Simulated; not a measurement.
# Quasiparticle gap of PtSe2/PtSe2 (1T bilayer)

How far does one-shot GW move the PBE gap of PtSe2/PtSe2 (1T bilayer)?

Calculated with an electronic-structure code; PBE, then G0W0 on it, plane waves, PAW.

### Step 1. Set-up

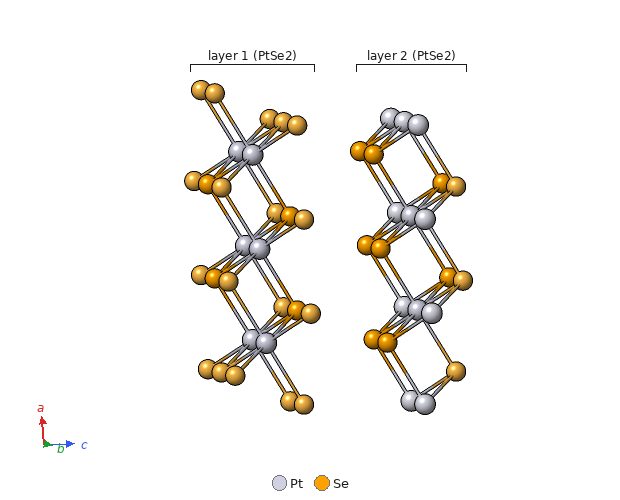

Start, viewed from the side, with the c axis across the page; platinum light grey, selenium orange. 2×1×1 cells are drawn. Some periodic images of atoms are drawn too.

The cell holds 6 atoms: 2 Pt and 4 Se. Its edges and angles: a = 3.710 Å, b = 3.710 Å, c = 39.600 Å, α = 90.0°, β = 90.0°, γ = 120.0°. Regions: layer 1 (PtSe2), 3 atoms (1 Pt and 2 Se); layer 2 (PtSe2), 3 atoms (1 Pt and 2 Se). Vacuum lies along c.

The structure was relaxed with PBE-D3(BJ). The runs that relaxed it are not among those shown. Spin-orbit coupling is left out unless a step names it. The default PAW set here is soft_2. Its files were made with PBE. The Coulomb interaction is cut off across the vacuum.

### Step 2. Bands along the symmetry lines

Levels along a band path and on the mesh show where this functional puts the band edges.

This step: DFT, PBE, plane waves, PAW.

Input file input.yaml:

```yaml
crystal:
  lattice:
    - [3.7095733006, 0.0, 0.0]
    - [-1.8547866503, 3.2125847155, 0.0]
    - [0.0, 0.0, 39.6]
  atoms:
    - { symbol: Pt, position: [0.0, 0.0, 0.429850082] }
    - { symbol: Se, position: [0.3333333333, 0.6666666667, 0.4631258126] }
    - { symbol: Se, position: [0.6666666667, 0.3333333333, 0.3963541962] }
    - { symbol: Pt, position: [0.3333333333, 0.6666666667, 0.570149918] }
    - { symbol: Se, position: [0.6666666667, 0.3333333333, 0.6036458038] }
    - { symbol: Se, position: [0.0, 0.0, 0.5368741874] }
  periodic: [true, true, false]
kpoints:
  mp_grid: { grid: [6, 6, 1] }
  band_path:
    path:
      - [0, 0, 0]
      - [0.5, 0, 0]
      - [0.3333333333333, 0.3333333333333, 0]
      - [0, 0, 0]
    npoints: 10
hamiltonian:
  xc: pbe
scf:
  occupations: { method: fermi_dirac, width: 0.02 }
  n_extra_bands: 6
output:
  eigenvalues: true
  write_density: true
  write_potential: true
  elf: true
  volumetric_format: npy
```

Launch:

```console
$ dft run input.yaml --threads 8 --pin off --max-ram 17510MiB --backend cpu --events-out ev --progress --plain --runs-dir out
```

Numbers of over 12 decimals in the logs are rounded to 6 here.

Output:

```text
scf.n_extra_bands = 6 over 50 filled bands (N_el = 100.0): the run solves 56 bands
Engine: dft, aarch64-unknown-linux-gnu
Pseudopotentials: kind: paw
Pseudopotential: Pt, paw, valence charge 18, recommended cutoff 420 eV (normal), Pt.paw
Pseudopotential: Se, paw, valence charge 16, recommended cutoff 420 eV (normal), Se.paw
Functional definition: PBE
  parameter kappa = 0.804
  parameter beta = 0.066725
  exchange = pbe_x(kappa = kappa, mu = beta*pi^2/3)
  correlation = pbe_c(beta = beta)
Crystal: 6 atoms, lattice volume = 471.926 Å³
Basis set: ecut = 420 eV, 9289 PW (Γ)
Bands: 56, of which v1, the nominal top of the filled ones, is band 50 counted from 1 (49 counted from 0)
Symmetry: 12 space group operations
Space group: P-3m1 (ITA 164), of the structure as read, at distance tolerance 7.8e-5 Å
k-points: 7 of 36
Non-local potential: Pt, projectors of the file, l = 0: 3, l = 1: 2, l = 2: 2, l = 3: 1
Non-local potential: Se, projectors of the file, l = 0: 2, l = 1: 2, l = 2: 3, l = 3: 1
PAW form: soft (Blöchl's): semilocal exchange-correlation on the pseudo side does not see the compensation charge
PAW one-centre angular grid: Pt, 590 points (default); XC on 64 Gauss nodes
PAW one-centre angular grid: Se, 590 points (default); XC on 64 Gauss nodes
Initial density: superposition of atomic densities (neutral atoms: chi_scale 0, normalization atom), corrected by the library's trained network
Initial wavefunctions: pseudopotential atomic-orbital guess
Functional: x = pbe(κ = 0.804, μ = 0.219515), c = pbe(β = 0.066725)
SCF iter   1: F=—  HF=-46924.651921 eV  |F-HF|=—  |Δ(HF+E_count)|=         —  Δρ=1.71e-3  dr2=3.52e-2  ethr=1.77e-3  ⟨swp⟩=13.1  Hψ=2152  notcnv=0
preconditioner: auto → Resta (q_TF=auto, 2.107 Å⁻¹)  ε∞=3.0  [insulator: Δε(μ)=0.966 eV  Ē_g=7.990 eV  σ=0.020 eV  W_gap=1.00  n_scr=80 (ndim 8)  ℏωp=11.3 eV  f_vac=0.710  D(μ)=0.00/eV (n_scr^D=0)  ε∞_Penn≈3.0  vacuum switching on, ρ_ref=4.6e-3 e/Å³]
SCF iter   2: F=—  HF=-46924.642371 eV  |F-HF|=—  |Δ(HF+E_count)|=   9.55e-3  Δρ=1.41e-3  dr2=5.37e-2  ethr=3.52e-5  ⟨swp⟩=4.1  Hψ=1052  notcnv=0  defer=12
SCF iter   3: F=—  HF=-46924.638412 eV  |F-HF|=—  |Δ(HF+E_count)|=   3.96e-3  Δρ=5.33e-4  dr2=3.81e-3  ethr=3.52e-5  ⟨swp⟩=3.1  Hψ=532  notcnv=0  defer=12
SCF iter   4: F=—  HF=-46924.638607 eV  |F-HF|=—  |Δ(HF+E_count)|=   1.95e-4  Δρ=3.83e-4  dr2=9.72e-4  ethr=3.81e-6  ⟨swp⟩=3.0  Hψ=651  notcnv=0  defer=12
SCF iter   5: F=—  HF=-46924.638617 eV  |F-HF|=—  |Δ(HF+E_count)|=   9.52e-6  Δρ=7.25e-5  dr2=2.58e-5  ethr=9.72e-7  ⟨swp⟩=3.0  Hψ=595  notcnv=0  defer=12
SCF iter   6: F=—  HF=-46924.638736 eV  |F-HF|=—  |Δ(HF+E_count)|=   1.19e-4  Δρ=2.79e-5  dr2=5.05e-6  ethr=2.58e-8  ⟨swp⟩=3.7  Hψ=913  notcnv=0  defer=12
SCF iter   7: F=—  HF=-46924.638744 eV  |F-HF|=—  |Δ(HF+E_count)|=   7.55e-6  Δρ=7.96e-6  dr2=4.42e-7  ethr=5.05e-9  ⟨swp⟩=2.9  Hψ=624  notcnv=0  defer=12
SCF iter   8: F=-46924.638745 eV  HF=-46924.638745 eV  |F-HF|=1.29e-7  |Δ(HF+E_count)|=   8.14e-7  Δρ=2.79e-6  dr2=3.42e-8  ethr=1.00e-10  ⟨swp⟩=14.3  Hψ=1538  notcnv=0
SCF 1 converged in 8 iterations: F = -46924.638745 eV  dr2 = 3.42e-8
  greatest PAW one-centre occupation: 1.000 electrons in one spin orbital (limit 2), on the Pt atom at site 3 (counted from 0), in its partial waves of l = 0
NSCF: frozen V_eff on 31 k-points
WARN: The output density's exchange-correlation potential varies sharply where the density is thin. Do not read a vacuum level from v_tot or v_xc, or from such a field of the output density. On a cell that repeats whose density bears no net charge and no dipole along the vacuum's axis use v_es (v_loc + v_h of the components); under efield.dipole_correction with no amplitude use v_es + v_field, which holds any externa [...]
SCF converged after 8 iterations
Free energy (F): -46924.638745 eV
Harris-Foulkes:  -46924.638745 eV  (|F-HF|=1.29e-7)
Internal energy: -46924.638745 eV  (E = F + TS)
E sigma→0 (E₀):  -46924.638745 eV
Fermi energy:    -4.746281 eV
--- Per-component energies (eV) ---
  E_band       = -3696.376784
  E_kinetic    = 1747.537286
  E_local      = -503256.219017  (includes V_loc(G=0)·N_el)
  E_nonlocal   = -1981.784931
  E_hartree    = 250249.048293
  E_xc         = -940.142641
  E_vxc        = -998.055788  (∫ρ·V_xc dr)
  E_paw        = -26555.395308  (= ΣΔE_a)
  E_vpaw       = 294.068598  (= ΣTr[D̂ρ^β])
  E_aug_tail   = -0.001962  (compensation charges beyond the density's cutoff)
  E_ewald      = 233812.319536
  E_smearing   = -0.000000  (= −TS)
  E_closure    = 0.000000  (closes the sum)
  Σ components = -46924.638745   (vs F -46924.638745, Δ=0.00e0)
--- Band table (eV; the first three rows and the last of 7) ---
  k-point 0: bands = [... 46 lower, -5.7700, -5.6292, -5.6292, -5.5022, -2.7943, -2.7943, -2.6659, -2.6659, ... 2 higher]
  k-point 1: bands = [... 46 lower, -5.8695, -5.8481, -5.6824, -5.2336, -4.0925, -3.7960, -3.1546, -2.9414, ... 2 higher]
  k-point 2: bands = [... 46 lower, -6.6058, -6.4919, -6.4482, -6.0836, -4.1517, -3.4432, -3.2568, -2.9452, ... 2 higher]
  k-point 6: bands = [... 46 lower, -6.7213, -6.6177, -6.6167, -6.6167, -4.2793, -3.9179, -3.9179, -3.5480, ... 2 higher]
```

It took 3.8 s on 8 threads of Arm Neoverse V2, shared host; peak memory 1.4 GiB.

In the SCF lines HF is the Harris–Foulkes energy and dr2 the Hartree energy of the density residual, in eV; the loop may stop once dr2 is under the threshold and the program's other checks hold. Hψ counts applications of the Hamiltonian.

Numbers from this step:

```
filled bands                    : 50
gap                             : 0.6602 eV
valence top at                  : k = (0.067, 0.067, 0.000)
conduction bottom at            : k = (0.250, 0.000, 0.000)
least direct gap                : 1.104 eV
cell height                     : 39.6 Å
thickness between outer atoms   : 8.209 Å
ionisation potential (top face) : 5.137 eV
electron affinity (top face)    : 4.477 eV
```

Over mesh and path the gap is 0.660 eV, from k = (0.067, 0.067, 0.000) to k = (0.250, 0.000, 0.000). The least direct gap found is 1.104 eV, at k = (0.200, 0.000, 0.000). On the 6×6×1 mesh alone the same run gives 0.954 eV, so that mesh misses an edge of PBE: 0.954 − 0.660 = +0.294 eV. The program's warnings for this run: xc potential rough in thin density.

The electronic bands at the labelled points (eV, zero at the top of the highest nominally filled band):

```tsv
point	band 47	band 48	band 49	band 50	band 51	band 52	band 53	band 54
Γ	-0.63	-0.49	-0.49	-0.36	2.34	2.34	2.47	2.47
M	-2.45	-2.27	-2.23	-1.77	1.60	1.96	2.16	2.33
K	-1.58	-1.48	-1.48	-1.48	0.86	1.22	1.22	1.59
Γ	-0.63	-0.49	-0.49	-0.36	2.34	2.34	2.47	2.47
```

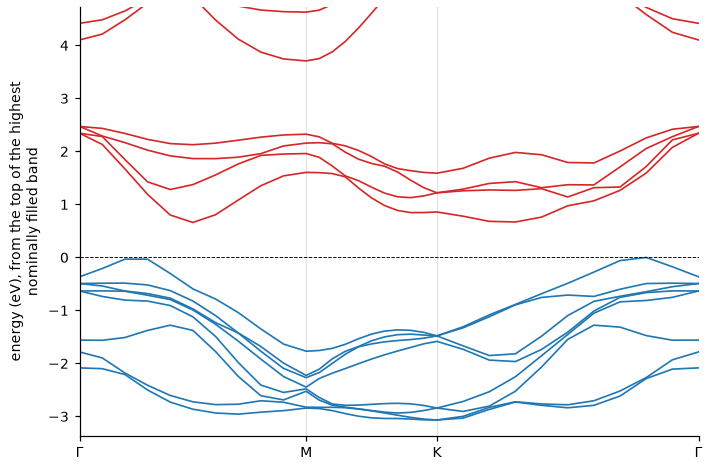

Electronic bands along the path; lines of filled and empty bands in two colours.

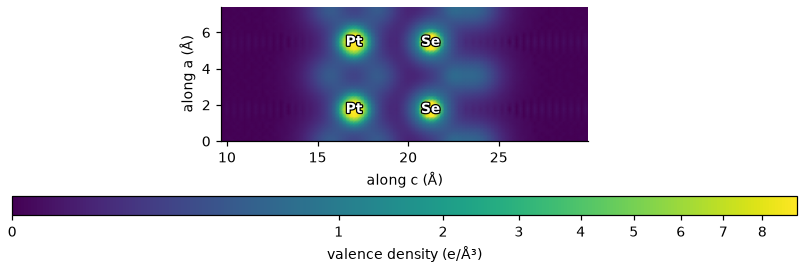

Valence density in the ca plane at fractional y = 0.000, with atoms of Pt and Se within 0.2 Å of it. It is the smooth field of the valence electrons, not physical close to the nuclei. The map starts off the cell's origin, so that atoms lie inside it. The colour scale is stretched toward low values. The far vacuum is left out of the map.

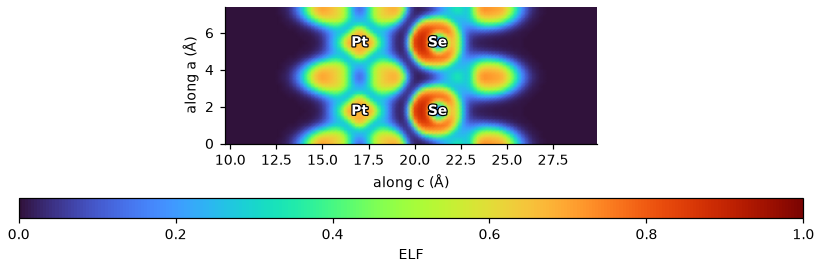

ELF in the ca plane at fractional y = 0.000, with atoms of Pt and Se within 0.2 Å of it. It is the smooth field of the valence electrons, not physical close to the nuclei. The map starts off the cell's origin, so that atoms lie inside it. The far vacuum is left out of the map.

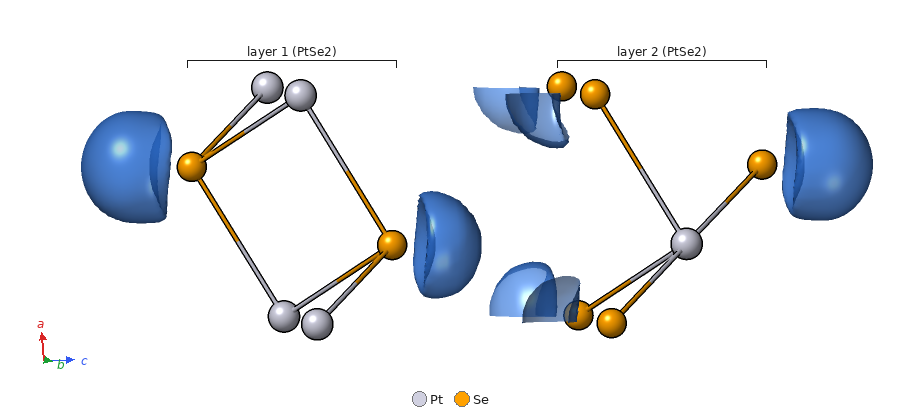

Surface of ELF = 0.81. Bonds to atoms that aren't drawn are left out.

### Step 3. The quasiparticle correction

G0W0 replaces the xc potential by a self-energy built once from the orbitals of the start. Levels are corrected in the window of bands that the input names, at points of the mesh.

This step: G0W0 on PBE, plane waves, PAW.

input.yaml, the sections that differ from step 2:

```yaml
kpoints:
  mp_grid: { grid: [6, 6, 1] }
scf:
  occupations: { method: fixed }
  convergence: { dr2_threshold: 1.0e-10 }
gw:
  n_empty_bands: 696
  ecut_chi: 75.0
  qp_bands: [v2, c2]
  qp_kpoints: band_edges
  screening: { model: contour_deformation }
# crystal, hamiltonian: as in step 2
# output: removed
```

Output:

```text
[...]
Crystal: 6 atoms, lattice volume = 471.926 Å³
Basis set: ecut = 420 eV, 9289 PW (Γ)
Bands: 60, of which v1, the nominal top of the filled ones, is band 50 counted from 1 (49 counted from 0)
Symmetry: 12 space group operations
[...]
k-points: 7 of 36
[...]
SCF iter   1: F=—  HF=-46924.653521 eV  |F-HF|=—  |Δ(HF+E_count)|=         —  Δρ=1.71e-3  dr2=3.39e-2  ethr=1.77e-3  ⟨swp⟩=6.7  Hψ=1629  notcnv=0  defer=49
[...]
SCF iter  10: F=-46924.638745 eV  HF=-46924.638745 eV  |F-HF|=1.82e-10  |Δ(HF+E_count)|=   3.22e-9  Δρ=9.24e-8  dr2=4.77e-11  ethr=1.00e-12  ⟨swp⟩=22.1  Hψ=3038  notcnv=0
SCF 1 converged in 10 iterations: F = -46924.638745 eV  dr2 = 4.77e-11
[...]
NSCF: frozen V_eff on 7 k-points
G₀W₀ screening: q 1/7
[... further progress lines ...]
SCF converged after 10 iterations
Free energy (F): -46924.638745 eV
[...]
Internal energy: -46924.638745 eV  (E = F + TS)
E sigma→0 (E₀):  -46924.638745 eV
Fermi energy:    -5.233655 eV
[...]
--- Band table (eV; the first three rows and the last of 7) ---
  k-point 0: bands = [... 46 lower, -5.7701, -5.6292, -5.6292, -5.5022, -2.7944, -2.7944, -2.6659, -2.6659, ... 6 higher]
  k-point 1: bands = [... 46 lower, -5.8695, -5.8481, -5.6825, -5.2337, -4.0926, -3.7960, -3.1546, -2.9415, ... 6 higher]
  k-point 2: bands = [... 46 lower, -6.6058, -6.4919, -6.4482, -6.0836, -4.1518, -3.4433, -3.2568, -2.9452, ... 6 higher]
  k-point 6: bands = [... 46 lower, -6.7213, -6.6177, -6.6167, -6.6167, -4.2793, -3.9179, -3.9179, -3.5481, ... 6 higher]
  ° read free of the cell's end (the report's vacuum.weakly_bound_levels)
--- G₀W₀: contour deformation, 7 samples at zero and on the imaginary axis and 1 off it, 36 q-points, 696 empty bands' worth ---
  eigenvalues of the whole cell's RPA ε∞ on this k-mesh (on a slab, of 1 + 4πα/V) = 1.2476, 6.2740, 6.2740; static W/v taken at q = 0 is 0.332335
  bands read: the sum over 746 bands ends inside a degenerate multiplet in 2 slots, whose members it reads at an even weight; the widest, k=0: bands 746 to 747 (counted from 1) at 1/2 each
  gw.qp_kpoints: band_edges: 6 of 7 stored k-points solved, in 1 pass; an edge of the gap read off the rows below is read off those points alone
    valence top: of the k-points left out ik 3 came nearest to being solved in a further pass, in band 50 (counted from 1, as in the quasiparticle table): it holds the edge there only if its correction is more favourable than any solved in that band by at least 1.673 eV; those differ by 0.075 eV
    conduction bottom: of the k-points left out ik 3 came nearest to being solved in a further pass, in band 51 (counted from 1, as in the quasiparticle table): it holds the edge there only if its correction is more favourable than any solved in that band by at least 0.746 eV; those differ by 0.086 eV
    ik  band        ε_KS         Σx   Σc(E_QP)       V_xc       Z   E_QP_lin       E_QP  E_QP is
     0    49     -5.6292   -17.6924     1.3134   -16.1385  0.7160    -5.8719    -5.8697  root
     0    50     -5.5022   -16.6412     1.1069   -15.2922  0.7146    -5.7465    -5.7443  root
     0    51     -2.7944   -17.0176    -2.9856   -20.4514  0.6849    -2.3327    -2.3461  root
     0    52     -2.7944   -17.0176    -2.9856   -20.4514  0.6849    -2.3327    -2.3461  root
     1    49     -5.6825   -19.4748     1.7191   -17.5166  0.7159    -5.9237    -5.9215  root
     1    50     -5.2337   -19.1720     1.4220   -17.5558  0.7179    -5.4291    -5.4279  root
     1    51     -4.0926   -16.1843    -2.5253   -19.0888  0.7248    -3.7078    -3.7133  root
     1    52     -3.7960   -16.2310    -2.6606   -19.2883  0.7169    -3.3918    -3.3993  root
     2    49     -6.4482   -21.1907     2.4049   -18.5237  0.7009    -6.7127    -6.7103  root
     2    50     -6.0836   -20.1409     2.1908   -17.6811  0.7026    -6.3558    -6.3526  root
     2    51     -4.1518   -16.9318    -2.6079   -19.9538  0.7201    -3.7311    -3.7378  root
     2    52     -3.4433   -16.2203    -2.9871   -19.6241  0.6957    -3.0195    -3.0266  root
     4    49     -5.8471   -18.7421     1.8221   -16.6360  0.7079    -6.1347    -6.1310  root
     4    50     -5.6253   -20.5062     1.9307   -18.3510  0.7137    -5.8517    -5.8498  root
     4    51     -4.1627   -15.3671    -2.6715   -18.4008  0.7225    -3.7955    -3.8005  root
     4    52     -3.9965   -16.6053    -2.7862   -19.8311  0.7182    -3.5488    -3.5570  root
     5    49     -6.3694   -22.6380     2.7741   -19.6046  0.6974    -6.6322    -6.6288  root
     5    50     -6.2625   -22.0364     2.6193   -19.1535  0.7019    -6.5295    -6.5261  root
     5    51     -4.1904   -15.7498    -2.6620   -18.7799  0.7211    -3.8172    -3.8224  root
     5    52     -3.6841   -16.2220    -3.0464   -19.7039  0.7073    -3.2363    -3.2485  root
     6    49     -6.6167   -24.8686     3.3633   -21.2628  0.6925    -6.8621    -6.8592  root
     6    50     -6.6167   -24.8686     3.3633   -21.2628  0.6925    -6.8621    -6.8592  root
     6    51     -4.2793   -15.3493    -2.8136   -18.5247  0.7215    -3.9125    -3.9174  root
     6    52     -3.9179   -15.9310    -2.9813   -19.3376  0.7123    -3.4843    -3.4926  root
```

Elapsed: 5.7 min, on 8 threads; peak memory 11 GiB; 44 min of CPU time.

This step gave:

* bands summed: 746
* plane waves in the screening matrix: 745
* q-points in the mesh: 36
* G0W0 gap over the corrected points: 1.510 eV
* k of the valence top: 0, 0.1667, 0
* k of the conduction bottom: 0.3333, 0.3333, 0
* starting gap on the mesh: 0.9544 eV
* Z at the valence top: 0.7179
* Z at the conduction bottom: 0.7215
* least direct G0W0 gap over the corrected points: 1.715 eV

Over 6 of 7 irreducible mesh points the G0W0 gap is 1.510 eV, from k = (0.000, 0.167, 0.000) to k = (0.333, 0.333, 0.000). The PBE gap of this run on the mesh is 0.954 eV. The two states that bound the G0W0 gap lie that far apart at the start, so the correction of the gap is 1.510 − 0.954 = +0.556 eV.

Labels follow the order of the start: v1 is the top filled band, c1 the lowest empty one; levels that stay degenerate share a row, the window can cut a multiplet, doubted levels are not marked in this list, bands outside the window were not corrected, and the list may be a part of the corrected levels. The levels before and after the correction (eV, zero at the valence-band top of each column):

```tsv
	conduction bottom	valence top
Kohn-Sham	0.95	0.00
G0W0	1.51	0.00
```

```tsv
	level	occupation	energy (eV)
Kohn-Sham	(0 0.167 0) v2	2	-0.449
Kohn-Sham	(0 0.167 0) v1	2	0.000
Kohn-Sham	(0 0.167 0) c1	0	1.141
Kohn-Sham	(0 0.167 0) c2	0	1.438
Kohn-Sham	(0.333 0.333 0) v2-v1	2	-1.383
Kohn-Sham	(0.333 0.333 0) c1	0	0.954
Kohn-Sham	(0.333 0.333 0) c2	0	1.316
G0W0	(0 0.167 0) v2	2	-0.494
G0W0	(0 0.167 0) v1	2	0.000
G0W0	(0 0.167 0) c1	0	1.715
G0W0	(0 0.167 0) c2	0	2.029
G0W0	(0.333 0.333 0) v2-v1	2	-1.431
G0W0	(0.333 0.333 0) c1	0	1.510
G0W0	(0.333 0.333 0) c2	0	1.935
```

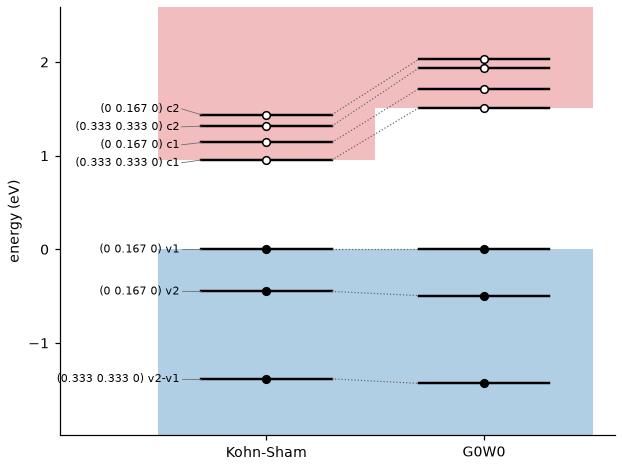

Levels before and after the correction. Shaded: valence and conduction bands. Filled marks are occupied levels, open marks empty ones.

The parts of the quasiparticle energy for the two states that bound the G0W0 gap, in eV on the run's own scale (QP = start + Σx + Σc − Vxc, with Σc at the quasiparticle energy):

```tsv
edge	k	band	start	Σx	Σc	Vxc	Z	QP
valence top	(0.000, 0.167, 0.000)	50	−5.234	−19.172	1.422	−17.556	0.718	−5.428
conduction bottom	(0.333, 0.333, 0.000)	51	−4.279	−15.349	−2.814	−18.525	0.722	−3.917
```

(Continued in part 2 of 2.)

[Paths, hosts, dates, memory and timing lines, banners, echoed tables and standing remarks are left out of the program output.]

[Logs are printed without paths, hosts, clocks, repeated set-up lines and the standing remarks that a program may print on its own settings, such as how far it seeks lower states.]

[Runs of the session that timed out or met a known fault of the program may be left out.]

[Cells called generated may have been cut or substituted from an entry of the Crystallography Open Database or the Materials Project.]

[Hosts, paths, dates, database ids (printed as entryN), source tags and the programs' standing remarks are cut or masked in the printed files.]
